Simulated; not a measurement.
# Bands of 1T-PbI₂ bilayer along high-symmetry lines

1T-PbI₂ bilayer; a = 4.554 Å in the plane. These bands were calculated with the PBE functional (a plane-wave cutoff of 420 eV and 12 × 12 × 1 k-points). Zero is the top of the valence band.

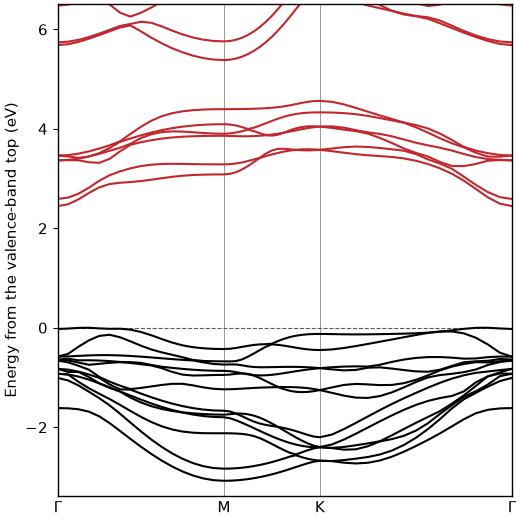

**Where on the path does the valence band peak?** Between Γ and K (about 12 % of the way from Γ).

**Where is the bottom of the conduction band?** At Γ.

**Is the gap on this path direct, and how large is it?** Indirect, 2.45 eV; the smallest vertical gap is 2.47 eV.

PBE as a rule gives too small a gap, so the measured one is probably larger. Spin–orbit coupling is left out.

Run time: 23 s on 4 threads of Intel Xeon 6975P-C (Granite Rapids), shared host (SCF, bands and DOS, PBE-D3(BJ), PbI2, 6 atoms, k-mesh 12×12×1, cutoff 420 eV).
